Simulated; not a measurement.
## Single-point calculation, with input and output: InP

InP (F-43m, 4 atoms in the cell), computed with DFT, PBE, all-electron LAPW, scalar-relativistic, no spin polarisation.

It belongs to a series of runs on one base structure; here: bulk in the slab's orientation, LAPW. Figures and captions count atoms from 1; the log counts them from 0 in places.

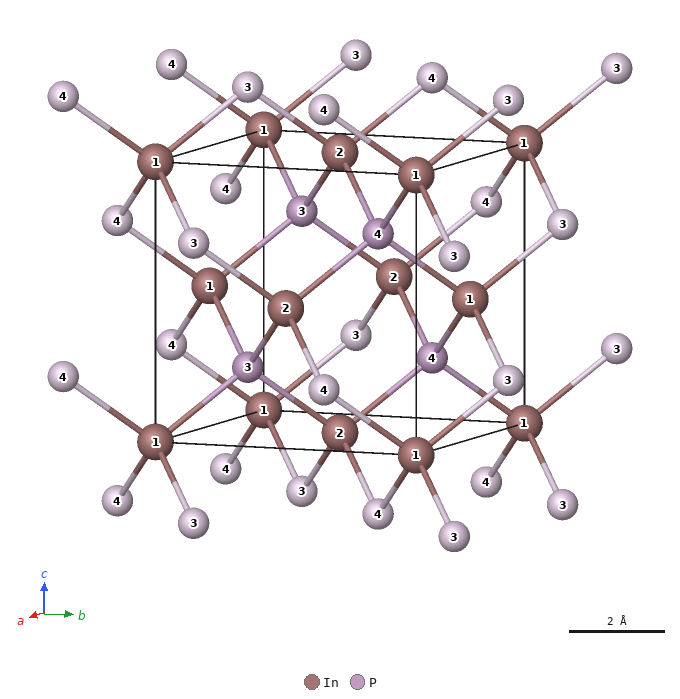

**Figure 1.** The structure (ball-and-stick view of the cell 2 times as large as that of the calculation, set on its symmetry axes, seen slightly off an axis; neighbours outside the cell are drawn fainter; atoms are numbered from 1 in the order of the input). Near neighbours in the crystal (not all of them lie inside the picture): In has 4 P at 2.58 Å; P has 4 In at 2.58 Å.

### Input file
```yaml
crystal:
  lattice:
    - [-2.9797366563, 2.9797366563, 0.0]
    - [0.0, 0.0, 5.9594733127]
    - [2.9797366563, 2.9797366563, 0.0]
  atoms:
    - { symbol: In, position: [0.0, 0.0, 0.0] }
    - { symbol: In, position: [0.5, 0.5, 0.5] }
    - { symbol: P, position: [0.0, 0.25, 0.5] }
    - { symbol: P, position: [0.5, 0.75, 0.0] }
kpoints:
  mp_grid: { grid: [6, 5, 6] }
scf:
  occupations: { method: fermi_dirac, width: 0.02 }
hamiltonian:
  xc: pbe
  pseudopotentials: { kind: all_electron, lapw: { basis_error: 0.001 } }
output:
  forces: true
  stress: true
  eigenvalues: true
```

Launched with:
```bash
dft run input.yaml --threads 1 --pin off --max-ram 3584MiB --backend cpu --events-out ev --progress --plain --runs-dir out
```

### What the program printed
```
LAPW: plane waves up to 7.838 Å⁻¹, error target 1.0e-3 eV per atom; small_component_spin mean_spin; P in spheres of 1.122 Å, 13 of its electrons in bands, Dirac shells []; In in spheres of 1.459 Å, 21 of its electrons in bands, Dirac shells [] (how accurate: hamiltonian.pseudopotentials.lapw.basis_error, Limitations)
Engine: dft, aarch64-unknown-linux-gnu
Pseudopotentials: kind: all_electron
Pseudopotential: In, LAPW, valence charge 21, lapw/all_electron/scalar/gaussian/In, Koelling and Harmon's equation, gaussian nucleus
Pseudopotential: P, LAPW, valence charge 13, lapw/all_electron/scalar/gaussian/P, Koelling and Harmon's equation, gaussian nucleus
Functional definition: PBE
  parameter kappa = 0.804
  parameter beta = 0.06672455060314922
  exchange = pbe_x(kappa = kappa, mu = beta*pi^2/3)
  correlation = pbe_c(beta = beta)
Crystal: 4 atoms, lattice volume = 105.826 Å³
Basis set: ecut = 234.05244960653758 eV, 855 PW (Γ), exchange–correlation at level 2
Bands: 41, of which v1, the nominal top of the filled ones, is band 34 counted from 1 (33 counted from 0)
Symmetry: 16 space group operations
Space group: F-43m (ITA 216), of the structure as read, at distance tolerance 4.7e-5 Å
k-points: 30 of 180 (time reversal used)
Non-local potential: In, projectors of the file, none
Non-local potential: P, projectors of the file, none
Initial density: superposition of atomic densities (chi_scale 0.1, normalization cell, long waves kept (reshape's long-wave potential 0.00 eV rms))
Initial wavefunctions: plane waves of lowest kinetic energy (no species holds an atomic orbital)
Functional: x = pbe(κ = 0.804, μ = 0.2195149727645171), c = pbe(β = 0.06672455060314922)
iter 1 solved again at ethr=3.62e-3 eV; its pass at ethr=1.00e-1 eV (dr2=2.46e0 eV) is discarded
SCF iter   1: F=—  HF=-338711.653509 eV  |F-HF|=—  |Δ(HF+E_count)|=         —  Δρ=3.47e-2  dr2=2.46e0  ethr=3.62e-3  ⟨swp⟩=2.0  Hψ=8341  notcnv=0
preconditioner: auto → Resta (q_TF=auto, 2.534 Å⁻¹)  ε∞=3.5  [insulator: Δε(μ)=0.860 eV  Ē_g=13.747 eV  σ=0.020 eV  W_gap=1.00  n_scr=28 (ndim 8)  ℏωp=21.7 eV  f_vac=0.058  D(μ)=0.00/eV (n_scr^D=0)  ε∞_Penn≈3.5]
SCF iter   2: F=—  HF=-338710.920042 eV  |F-HF|=—  |Δ(HF+E_count)|=   7.33e-1  Δρ=1.58e-2  dr2=4.14e-1  ethr=3.62e-3  ⟨swp⟩=2.3  Hψ=3642  notcnv=0
SCF iter   3: F=—  HF=-338710.852830 eV  |F-HF|=—  |Δ(HF+E_count)|=   6.72e-2  Δρ=7.04e-3  dr2=8.15e-2  ethr=6.09e-4  ⟨swp⟩=2.0  Hψ=3630  notcnv=0
iter 4 solved again at ethr=1.13e-5 eV; its pass at ethr=1.20e-4 eV (dr2=7.70e-3 eV) is discarded
SCF iter   4: F=—  HF=-338710.855604 eV  |F-HF|=—  |Δ(HF+E_count)|=         —  Δρ=2.05e-3  dr2=7.67e-3  ethr=1.13e-5  ⟨swp⟩=2.0  Hψ=6186  notcnv=0
the basis was enlarged: its passes take 378.1 KiB over the memory plan, 1 of 1 planned eigensolver slots
SCF iter   5: F=—  HF=-338710.854888 eV  |F-HF|=—  |Δ(HF+E_count)|=   7.16e-4  Δρ=7.22e-4  dr2=8.61e-4  ethr=1.13e-5  ⟨swp⟩=2.7  Hψ=3663  notcnv=0  defer=1
SCF iter   6: F=—  HF=-338710.856161 eV  |F-HF|=—  |Δ(HF+E_count)|=   1.27e-3  Δρ=2.16e-4  dr2=7.91e-5  ethr=1.27e-6  ⟨swp⟩=3.0  Hψ=3830  notcnv=0  defer=1
SCF iter   7: F=—  HF=-338710.856321 eV  |F-HF|=—  |Δ(HF+E_count)|=   1.60e-4  Δρ=4.40e-5  dr2=2.83e-6  ethr=1.16e-7  ⟨swp⟩=3.0  Hψ=3680  notcnv=0  defer=1
SCF iter   8: F=-338710.856328 eV  HF=-338710.856328 eV  |F-HF|=7.21e-8  |Δ(HF+E_count)|=   7.41e-6  Δρ=8.48e-6  dr2=9.12e-8  ethr=4.16e-9  ⟨swp⟩=3.0  Hψ=3661  notcnv=0
SCF 1 converged in 8 iterations: F = -338710.856328 eV  dr2 = 9.12e-8
SCF converged after 8 iterations
Free energy (F): -338710.856328 eV
Harris-Foulkes:  -338710.856328 eV  (|F-HF|=7.21e-8)
Internal energy: -338710.856328 eV  (E = F + TS)
E sigma→0 (E₀):  -338710.856328 eV
Entropy (-TS):   -0.000000 eV (-0.000 meV/atom)
Fermi energy:    8.611603 eV
--- Per-component energies (eV) ---
  E_band       = -3210.113847
  E_kinetic    = 354657.998701
  E_xc         = -9969.103729
  E_electrostatic = -683399.751301  (all electrons and nuclei)
  E_smearing   = -0.000000  (= −TS)
  E_closure    = 0.000000  (closes the sum)
  E_atoms      = -338694.100851  (free atoms, spherical and without spin; not in F)
  Σ components = -338710.856328   (vs F -338710.856328, Δ=0.00e0)
  Basis errors (estimates in eV, not in F): energy 4.5e-4 per atom: plane waves 4.0e-4 (2.3e-4 summed), levels above the bands 3.5e-118, relativity 1.4e-8, radial functions 4.2e-5, core shells 3.8e-8; eigenvalues (radial functions only) 1.1e-6; not estimated: angular momenta, meshes, grids; target (lapw.basis_error) 1.0e-3; muffin-tin radii P 1.122 Å, In 1.459 Å
--- Forces (eV/Å), atoms counted from 1 ---
  atom   1  In     0.00000000    -0.00000000    -0.00000000
  atom   2  In     0.00000000     0.00000000    -0.00000000
  atom   3  P      0.00000000     0.00000000     0.00000000
  atom   4  P      0.00000000    -0.00000000     0.00000000
  max |Σ_I F_I| component: 2.78e-17 eV/Å
--- Stress (GPa, compression-positive) ---
        0.021502       0.000000       0.000000
        0.000000       0.021502       0.000000
        0.000000       0.000000      -0.060914
  P = ⅓ Tr σ = -0.0060 GPa (-0.060 kbar)
--- Band table (eV; the first three rows and the last of 30) ---
  k-point 0: bands = ["-159.2292", "-159.2292", "-109.7093", "-109.7093", "-109.7080", "-109.7080", "-109.7079", "-109.7079", "-106.5293", "-106.5293", "-65.0154", "-65.0152", "-65.0148", "-65.0148", "-65.0147", "-65.0147", "-5.8760", "-5.7208", "-5.7208", "-5.7205", "-5.6339", "-5.6331", "-5.6331", "-5.5926", "-5.5920", "-5.5626", "-2.8059", "-0.6434", "2.8422", "6.2249", "6.2249", "8.3795", "8.3807", "8.3807", "8.8207", "10.2278", "10.6463", "12.4677", "12.4677", "12.4685", "16.7382"]
  k-point 1: bands = ["-159.2292", "-159.2292", "-109.7093", "-109.7093", "-109.7080", "-109.7080", "-109.7079", "-109.7079", "-106.5293", "-106.5293", "-65.0154", "-65.0152", "-65.0148", "-65.0148", "-65.0147", "-65.0147", "-5.8638", "-5.7397", "-5.7146", "-5.7104", "-5.6478", "-5.6387", "-5.6231", "-5.5938", "-5.5906", "-5.5685", "-2.6113", "-0.6283", "2.9048", "5.6258", "6.3878", "6.7502", "7.9019", "8.2884", "10.0403", "10.5638", "11.6814", "12.3937", "12.6487", "13.0639", "16.2363"]
  k-point 2: bands = ["-159.2292", "-159.2292", "-109.7093", "-109.7093", "-109.7080", "-109.7080", "-109.7080", "-109.7080", "-106.5293", "-106.5293", "-65.0153", "-65.0153", "-65.0148", "-65.0148", "-65.0148", "-65.0147", "-5.8392", "-5.7794", "-5.6980", "-5.6929", "-5.6692", "-5.6542", "-5.6037", "-5.5961", "-5.5861", "-5.5817", "-2.0719", "-0.7805", "3.1054", "5.0407", "5.2305", "6.8094", "6.8339", "7.9711", "10.8814", "10.9837", "12.7844", "13.1577", "13.3225", "13.6025", "15.0623"]
  k-point 29: bands = ["-159.2292", "-159.2292", "-109.7093", "-109.7093", "-109.7080", "-109.7080", "-109.7080", "-109.7080", "-106.5293", "-106.5293", "-65.0153", "-65.0153", "-65.0148", "-65.0148", "-65.0148", "-65.0148", "-5.8503", "-5.8503", "-5.6664", "-5.6664", "-5.6391", "-5.6391", "-5.6114", "-5.6114", "-5.5773", "-5.5773", "-0.5870", "-0.5870", "2.9669", "2.9669", "5.6854", "5.6854", "5.7319", "5.7319", "12.1695", "12.1695", "12.2669", "12.2669", "14.3947", "14.3947", "14.9127"]
```

### Summary

- outcome: converged
- space group (tolerance 0.01 Å): F-43m (216)
- electrons in bands (core shells apart): 68
- free energy: −338710.8563 eV
- Fermi energy: 8.612 eV
- pressure: −0.01 GPa
- largest force (length of the vector): under 0.001 eV/Å
- hardware: 1 thread of Arm Neoverse V2, 24 GiB of memory available, shared host
- wall time: 47 s
- peak memory: 0.39 GiB
